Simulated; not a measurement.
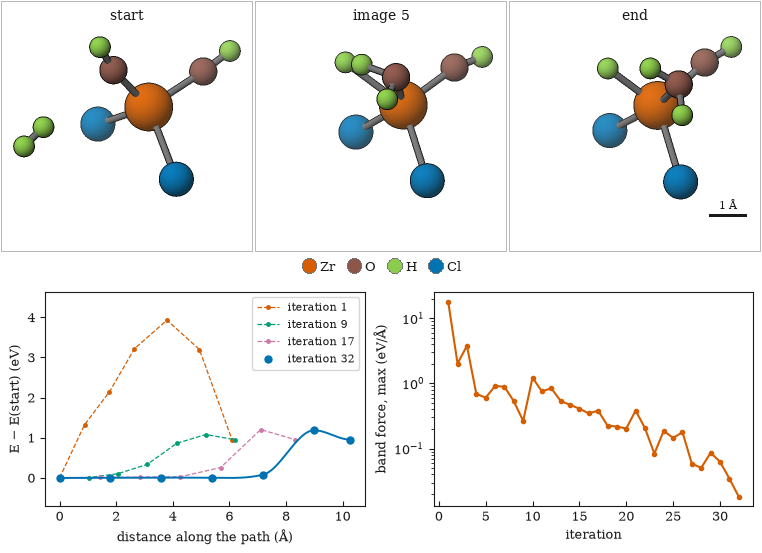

NEB run on ZrH₄O₂Cl₂, made up at the start of ZrH2O2Cl2 and H$_{2}$. Images are numbered from 0 (start) to 6 (end). The plot follows the band through its iterations. A ball-and-stick model, seen at a tilt.

Level of theory: RKS PBE-D4/def2-SVP. Run with 5 movable images; climbing image; force threshold 0.03 eV/Å; iteration limit 60; starting path through a guess of the saddle point.

### Judge this run.

The result is final at these settings. The band converged in 32 iterations. The largest component of the band force went from 18 to 0.018 eV/Å. The climbing image converged on the top of the path. Its vibrational analysis gives one imaginary mode (862i cm⁻¹), as a transition state must have. The first iteration put the highest image at 3.93 eV. The highest point, image 5, lies 1.19 eV above the start and 0.23 eV above the end; the end is at +0.95 eV relative to the start.

Limits of the set-up: the start holds two separate molecules, 2.6 Å apart at their closest, whose relative position is a soft coordinate.

The run took 4.1 min on 4 threads of Arm Neoverse V1 (shared host), peak memory 0.18 GiB.
